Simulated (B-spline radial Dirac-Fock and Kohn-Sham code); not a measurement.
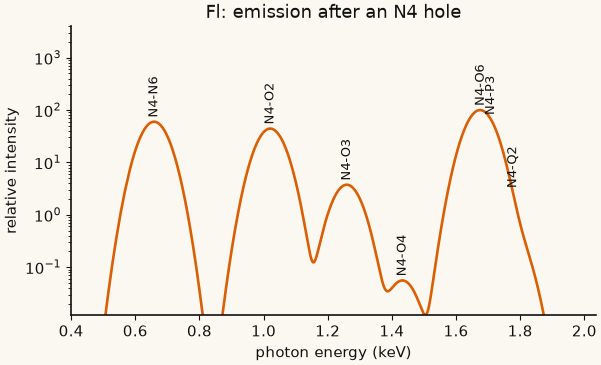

Figure. X-ray emission lines that fill an N4 (4d3/2) hole, broadened by a Gaussian of 87 eV full width, as by a silicon detector, on a logarithmic intensity axis. Multiplet splitting by the open shell is left out. Species: the flerovium atom ([Rn] 5f14 6d10 7s2 7p2). The calculation used independent-particle rates on relativistic LDA orbitals of the hole state (multipoles to L = 3), energies from Dirac–Fock ΔSCF (a B-spline radial atomic code). Widths ruled by Coster–Kronig decay come out up to twice the measured ones in this model.

Describe what the figure shows.

The strongest line is N4-O6 at 1.6765 keV with 43.4 % of the photons, then N4-N6 at 658.5 eV (29 %), N4-O2 at 1.0206 keV (21 %), N4-P2 at 1.6551 keV (4.6 %), N4-O3 at 1.2592 keV (1.8 %). The hole has a width of 7.30 eV and a fluorescence yield of 0.00307.
